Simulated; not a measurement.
## Sb: geometry relaxation (part 1 of 2)

The run: geometry relaxation of Sb (P6₃/mmc, 2 atoms in the cell). Method and program: DFT, LDA, PAW with the program's default frozen-core files, scalar-relativistic, no spin polarisation.

Its volume is 0.50 times that of the source entry. It belongs to a series of runs on one base structure; here: shape and atoms relaxed at 0.5 of the volume. Figures and captions count atoms from 1; the log counts them from 0 in places.

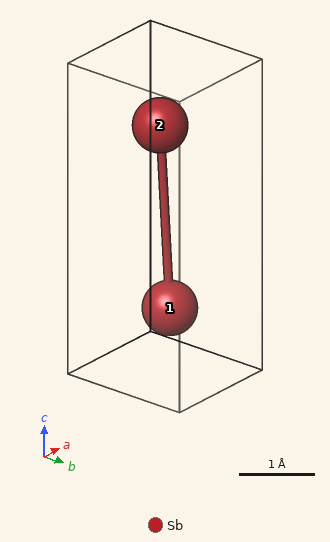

*The structure as given in the input (ball-and-stick view of the cell of the calculation, seen at an oblique angle; atoms are numbered from 1 in the order of the input). An atom can appear more than once, as a periodic image.*

Key numbers

- outcome: converged
- space group (tolerance 0.01 Å): P6₃/mmc (194)
- electrons treated: 30
- free energy: −12661.0609 eV
- Fermi energy: 28.571 eV
- pressure: 240.75 GPa
- final volume: 25.68 Å³
- largest force (length of the vector) at the end: under 0.001 eV/Å
- final cell: a = 2.667 Å, b = 2.667 Å, c = 4.168 Å, α = 90.00°, β = 90.00°, γ = 120.00°
- hardware: 1 thread of AMD EPYC (Zen 5), 32 GiB of memory available, shared host
- wall time: 4.5 s
- peak memory: 0.41 GiB

Notes

The cell is under a pressure of 241 GPa at this level, so it is not at its equilibrium volume.

The input
```yaml
crystal:
  lattice:
    - [2.6228545009, 0.0, 0.0]
    - [-1.3114272504, 2.2714586282, 0.0]
    - [0.0, 0.0, 4.3096530413]
  atoms:
    - { symbol: Sb, position: [0.3333333333, 0.6666666667, 0.25] }
    - { symbol: Sb, position: [0.6666666667, 0.3333333333, 0.75] }
kpoints:
  mp_grid: { grid: [14, 14, 8] }
scf:
  occupations: { method: fermi_dirac, width: 0.05 }
hamiltonian:
  xc: lda
  pseudopotentials: { kind: paw }
output:
  forces: true
  stress: true
  write_density: true
  write_potential: true
  elf: true
  volumetric_format: npy
relax:
  f_tol: 0.005
  max_steps: 30
  cell: { stress_tol: 0.53, fix: [volume] }
```

Launched with:
```bash
dft run input.yaml --threads 1 --pin off --max-ram 2048MiB --backend cpu --events-out ev --progress --plain --runs-dir out
```

Output
```
Engine: dft, x86_64-unknown-linux-gnu
Pseudopotentials: kind: paw
Pseudopotential: Sb, paw, valence charge 15, recommended cutoff 420 eV (normal), Sb.paw
Functional definition: SPW92
  exchange = slater_x
  correlation = pw_c
Crystal: 2 atoms, lattice volume = 25.676 Å³
Basis set: ecut = 420 eV, 525 PW (Γ)
Bands: 19, of which v1, the nominal top of the filled ones, is band 15 counted from 1 (14 counted from 0)
Symmetry: 24 space group operations
Space group: P63/mmc (ITA 194), of the structure as read, at distance tolerance 3.0e-5 Å
k-points: 120 of 1568
Non-local potential: Sb, projectors of the file, l = 0: 2, l = 1: 2, l = 2: 2, l = 3: 2
PAW form: soft (Blöchl's): semilocal exchange-correlation on the pseudo side does not see the compensation charge
PAW frozen core: Sb, regenerated for the run's functional, and the local potential with it (the file was generated under x = pbe(κ = 0.804, μ = 0.2195149727645171), c = pbe(β = 0.06672455060314922))
PAW one-centre angular grid: Sb, 590 points (default); XC on 64 Gauss nodes
Initial density: superposition of atomic densities (neutral atoms: chi_scale 0, normalization atom), corrected by the library's trained network
Initial wavefunctions: pseudopotential atomic-orbital guess
Functional: x = slater, c = lda
SCF iter   1: F=—  HF=-12661.060862 eV  |F-HF|=—  |Δ(HF+E_count)|=         —  Δρ=2.48e-2  dr2=6.65e-2  ethr=1.77e-3  ⟨swp⟩=5.6  Hψ=10305  notcnv=0
preconditioner: auto → none  [metal: Δε(μ)=0.058 eV  Ē_g=28.021 eV  σ=0.050 eV  W_gap=0.28  n_scr=8 (ndim 8)  ℏωp=40.1 eV  f_vac=0.000  D(μ)=0.82/eV (n_scr^D=2)  sad-step TF]
SCF iter   2: F=—  HF=-12661.039903 eV  |F-HF|=—  |Δ(HF+E_count)|=   2.10e-2  Δρ=1.26e-2  dr2=1.76e-2  ethr=2.22e-4  ⟨swp⟩=2.9  Hψ=4680  notcnv=0  defer=44
SCF iter   3: F=—  HF=-12661.031619 eV  |F-HF|=—  |Δ(HF+E_count)|=   8.28e-3  Δρ=8.75e-4  dr2=1.00e-4  ethr=5.86e-5  ⟨swp⟩=2.1  Hψ=3888  notcnv=0  defer=44
SCF iter   4: F=—  HF=-12661.031590 eV  |F-HF|=—  |Δ(HF+E_count)|=   2.91e-5  Δρ=1.67e-4  dr2=3.36e-6  ethr=3.33e-7  ⟨swp⟩=2.0  Hψ=3952  notcnv=0  defer=44
SCF iter   5: F=—  HF=-12661.031590 eV  |F-HF|=—  |Δ(HF+E_count)|=   6.47e-8  Δρ=1.35e-5  dr2=2.08e-8  ethr=1.12e-8  ⟨swp⟩=2.0  Hψ=4008  notcnv=0  defer=44
SCF iter   6: F=-12661.031590 eV  HF=-12661.031590 eV  |F-HF|=3.46e-11  |Δ(HF+E_count)|=  5.02e-10  Δρ=9.06e-7  dr2=8.94e-11  ethr=6.94e-11  ⟨swp⟩=4.9  Hψ=12510  notcnv=0
SCF 1 converged in 6 iterations: F = -12661.031590 eV  dr2 = 8.94e-11
  greatest PAW one-centre occupation: 1.001 electrons in one spin orbital (limit 2), on the Sb atom at site 1 (counted from 0), in its partial waves of l = 2
relax step   1: F+E_penalty+E_count = -12661.03158986 eV  Δ(F+E_penalty+E_count) = +0.000e0 eV  max|allowed force component| = 1.295e-16 eV/Å  Δτ_max = 0.0000 Å  P = +241.332 GPa  Ω = 25.676 Å³  fix = [volume]  reactions: volume +241.332 GPa  (6 SCF iters, accepted)
Basis set: ecut = 420 eV, 537 PW (Γ)
Initial density: handed on by an earlier stage of this run
Initial wavefunctions: those handed on with the density
iter 1 solved again at ethr=1.60e-6 eV; its pass at ethr=3.10e-3 eV (dr2=4.79e-4 eV) is discarded
SCF iter   1: F=—  HF=-12661.052488 eV  |F-HF|=—  |Δ(HF+E_count)|=         —  Δρ=1.78e-3  dr2=4.92e-4  ethr=1.60e-6  ⟨swp⟩=2.0  Hψ=13884  notcnv=0
preconditioner: auto → none  [metal: Δε(μ)=0.050 eV  Ē_g=28.205 eV  σ=0.050 eV  W_gap=0.24  n_scr=8 (ndim 8)  ℏωp=40.1 eV  f_vac=0.000  D(μ)=0.95/eV (n_scr^D=2)]
SCF iter   2: F=—  HF=-12661.052379 eV  |F-HF|=—  |Δ(HF+E_count)|=   1.09e-4  Δρ=8.07e-4  dr2=8.17e-5  ethr=1.60e-6  ⟨swp⟩=1.2  Hψ=2303  notcnv=0
SCF iter   3: F=—  HF=-12661.052365 eV  |F-HF|=—  |Δ(HF+E_count)|=   1.37e-5  Δρ=8.42e-5  dr2=6.00e-7  ethr=2.72e-7  ⟨swp⟩=1.5  Hψ=2373  notcnv=0
SCF iter   4: F=-12661.052365 eV  HF=-12661.052365 eV  |F-HF|=8.07e-9  |Δ(HF+E_count)|=   1.08e-7  Δρ=9.40e-6  dr2=9.72e-9  ethr=6.67e-10  ⟨swp⟩=7.7  Hψ=13248  notcnv=0
SCF 2 converged in 4 iterations: F = -12661.052365 eV  dr2 = 9.72e-9
relax step   2: F+E_penalty+E_count = -12661.05236491 eV  Δ(F+E_penalty+E_count) = -2.078e-2 eV  max|allowed force component| = 1.388e-17 eV/Å  Δτ_max = 0.0000 Å  P = +240.880 GPa  Ω = 25.676 Å³  energy of the carried Pulay correction = +2.253e-5 eV  fix = [volume]  reactions: volume +240.880 GPa  (4 SCF iters, dr2 threshold 2.00e-7 eV, accepted)
Basis set: ecut = 420 eV, 523 PW (Γ)
iter 1 solved again at ethr=2.62e-6 eV; its pass at ethr=3.10e-3 eV (dr2=7.85e-4 eV) is discarded
SCF iter   1: F=—  HF=-12661.057725 eV  |F-HF|=—  |Δ(HF+E_count)|=         —  Δρ=2.28e-3  dr2=8.12e-4  ethr=2.62e-6  ⟨swp⟩=2.0  Hψ=13441  notcnv=0
preconditioner: auto → none  [metal: Δε(μ)=0.031 eV  Ē_g=28.232 eV  σ=0.050 eV  W_gap=0.15  n_scr=8 (ndim 8)  ℏωp=40.1 eV  f_vac=0.000  D(μ)=0.72/eV (n_scr^D=2)]
SCF iter   2: F=—  HF=-12661.057540 eV  |F-HF|=—  |Δ(HF+E_count)|=   1.84e-4  Δρ=1.02e-3  dr2=1.29e-4  ethr=2.62e-6  ⟨swp⟩=1.3  Hψ=2320  notcnv=0
SCF iter   3: F=—  HF=-12661.057523 eV  |F-HF|=—  |Δ(HF+E_count)|=   1.78e-5  Δρ=1.07e-4  dr2=8.78e-7  ethr=4.32e-7  ⟨swp⟩=1.7  Hψ=2438  notcnv=0
SCF iter   4: F=-12661.057523 eV  HF=-12661.057523 eV  |F-HF|=1.20e-8  |Δ(HF+E_count)|=   2.30e-7  Δρ=1.18e-5  dr2=1.55e-8  ethr=6.67e-10  ⟨swp⟩=7.8  Hψ=13310  notcnv=0
SCF 3 converged in 4 iterations: F = -12661.057523 eV  dr2 = 1.55e-8
relax step   3: F+E_penalty+E_count = -12661.05752287 eV  Δ(F+E_penalty+E_count) = -5.158e-3 eV  max|allowed force component| = 1.480e-16 eV/Å  Δτ_max = 0.0000 Å  P = +240.765 GPa  Ω = 25.676 Å³  energy of the carried Pulay correction = +4.997e-5 eV  fix = [volume]  reactions: volume +240.765 GPa  (4 SCF iters, dr2 threshold 2.00e-7 eV, accepted)
iter 1 solved again at ethr=1.28e-6 eV; its pass at ethr=3.10e-3 eV (dr2=3.83e-4 eV) is discarded
SCF iter   1: F=—  HF=-12661.058993 eV  |F-HF|=—  |Δ(HF+E_count)|=         —  Δρ=1.29e-3  dr2=2.71e-4  ethr=1.28e-6  ⟨swp⟩=2.8  Hψ=14550  notcnv=0
preconditioner: auto → none  [metal: Δε(μ)=0.008 eV  Ē_g=28.217 eV  σ=0.050 eV  W_gap=0.04  n_scr=8 (ndim 8)  ℏωp=40.1 eV  f_vac=0.000  D(μ)=0.93/eV (n_scr^D=2)]
SCF iter   2: F=—  HF=-12661.058927 eV  |F-HF|=—  |Δ(HF+E_count)|=   6.68e-5  Δρ=5.72e-4  dr2=4.18e-5  ethr=9.03e-7  ⟨swp⟩=1.3  Hψ=2333  notcnv=0
SCF iter   3: F=—  HF=-12661.058918 eV  |F-HF|=—  |Δ(HF+E_count)|=   8.81e-6  Δρ=6.29e-5  dr2=2.97e-7  ethr=1.39e-7  ⟨swp⟩=1.8  Hψ=2505  notcnv=0
SCF iter   4: F=-12661.058918 eV  HF=-12661.058918 eV  |F-HF|=4.82e-9  |Δ(HF+E_count)|=   8.58e-8  Δρ=8.79e-6  dr2=8.14e-9  ethr=6.67e-10  ⟨swp⟩=7.5  Hψ=12446  notcnv=0
SCF 4 converged in 4 iterations: F = -12661.058918 eV  dr2 = 8.14e-9
relax step   4: F+E_penalty+E_count = -12661.05891783 eV  Δ(F+E_penalty+E_count) = -1.395e-3 eV  max|allowed force component| = 2.591e-16 eV/Å  Δτ_max = 0.0000 Å  P = +240.860 GPa  Ω = 25.676 Å³  energy of the carried Pulay correction = +3.477e-5 eV  fix = [volume]  reactions: volume +240.860 GPa  (4 SCF iters, dr2 threshold 2.00e-7 eV, accepted)
iter 1 solved again at ethr=2.09e-7 eV; its pass at ethr=3.10e-3 eV (dr2=6.28e-5 eV) is discarded
SCF iter   1: F=—  HF=-12661.060624 eV  |F-HF|=—  |Δ(HF+E_count)|=         —  Δρ=5.57e-4  dr2=4.47e-5  ethr=2.09e-7  ⟨swp⟩=2.1  Hψ=12989  notcnv=0
preconditioner: auto → none  [metal: Δε(μ)=0.056 eV  Ē_g=28.218 eV  σ=0.050 eV  W_gap=0.25  n_scr=8 (ndim 8)  ℏωp=40.1 eV  f_vac=0.000  D(μ)=0.86/eV (n_scr^D=2)]
SCF iter   2: F=—  HF=-12661.060615 eV  |F-HF|=—  |Δ(HF+E_count)|=   9.13e-6  Δρ=2.58e-4  dr2=7.78e-6  ethr=1.49e-7  ⟨swp⟩=1.0  Hψ=2284  notcnv=0
SCF iter   3: F=-12661.060615 eV  HF=-12661.060615 eV  |F-HF|=1.49e-9  |Δ(HF+E_count)|=   7.93e-7  Δρ=2.36e-5  dr2=4.48e-8  ethr=6.67e-10  ⟨swp⟩=6.8  Hψ=13496  notcnv=0
SCF 5 converged in 3 iterations: F = -12661.060615 eV  dr2 = 4.48e-8
relax step   5: F+E_penalty+E_count = -12661.06061457 eV  Δ(F+E_penalty+E_count) = -1.697e-3 eV  max|allowed force component| = 7.401e-17 eV/Å  Δτ_max = 0.0000 Å  P = +240.766 GPa  Ω = 25.676 Å³  energy of the carried Pulay correction = +4.167e-5 eV  fix = [volume]  reactions: volume +240.766 GPa  (3 SCF iters, dr2 threshold 2.00e-7 eV, accepted)
Initial wavefunctions: pseudopotential atomic-orbital guess (no wavefunctions were taken with the density)
iter 1 solved again at ethr=8.86e-9 eV; its pass at ethr=3.10e-3 eV (dr2=2.66e-6 eV) is discarded
SCF iter   1: F=—  HF=-12661.060907 eV  |F-HF|=—  |Δ(HF+E_count)|=         —  Δρ=8.41e-5  dr2=2.80e-7  ethr=8.86e-9  ⟨swp⟩=4.2  Hψ=16817  notcnv=0
preconditioner: auto → none  [metal: Δε(μ)=0.056 eV  Ē_g=28.220 eV  σ=0.050 eV  W_gap=0.25  n_scr=8 (ndim 8)  ℏωp=40.1 eV  f_vac=0.000  D(μ)=0.86/eV (n_scr^D=2)]
SCF iter   2: F=—  HF=-12661.060906 eV  |F-HF|=—  |Δ(HF+E_count)|=   6.62e-7  Δρ=4.21e-5  dr2=6.60e-8  ethr=9.32e-10  ⟨swp⟩=1.3  Hψ=2421  notcnv=0
SCF iter   3: F=-12661.060906 eV  HF=-12661.060906 eV  |F-HF|=4.66e-10  |Δ(HF+E_count)|=   5.33e-8  Δρ=2.63e-6  dr2=6.02e-10  ethr=7.49e-12  ⟨swp⟩=6.1  Hψ=11971  notcnv=0
SCF 6 converged in 3 iterations: F = -12661.060906 eV  dr2 = 6.02e-10
relax step   6: F+E_penalty+E_count = -12661.06090593 eV  Δ(F+E_penalty+E_count) = -2.914e-4 eV  max|allowed force component| = 4.626e-17 eV/Å  Δτ_max = 0.0000 Å  P = +240.749 GPa  Ω = 25.676 Å³  fix = [volume]  reactions: volume +240.749 GPa  stress off target by 3.32e-1 GPa on what of the cell is left free  SCF on the basis re-selected at this cell (its energy is not comparable with the rows above)  (3 SCF iters)
```

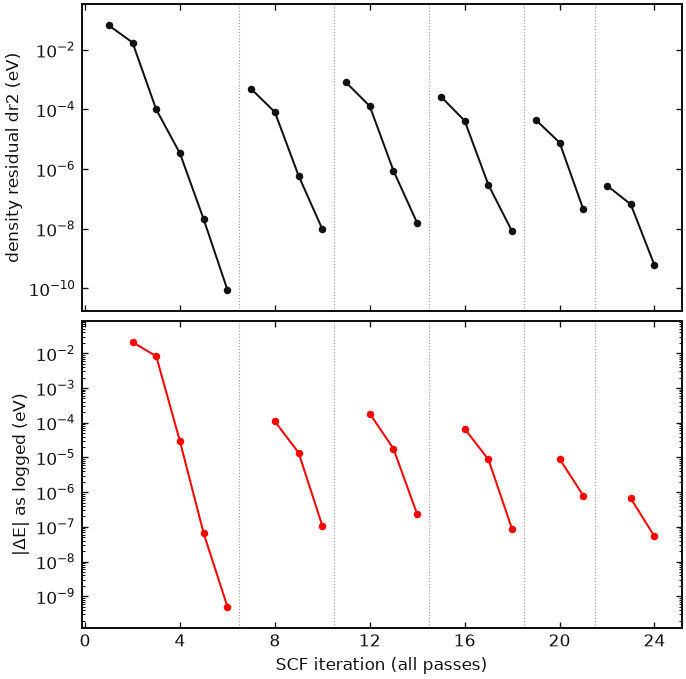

*Convergence of the self-consistent field: density residual dr2 and size of the energy change against the SCF iteration. The dotted lines part the SCF passes of the relaxation: geometry steps, rejected trials and re-solves on a re-selected basis.*

The 6 passes take 3 to 6 iterations each, 24 in all.

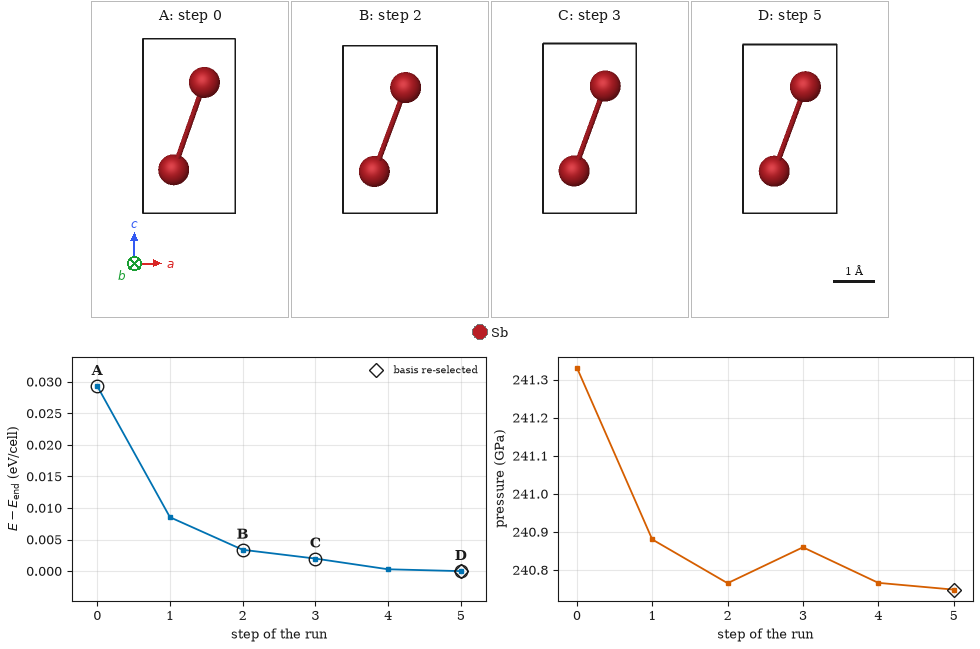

*Frames of the relaxation (ball-and-stick view of the cell of the calculation, along the b axis) above the curves, on which the letters mark them (the first geometry is step 0 here and step 1 in the log).*
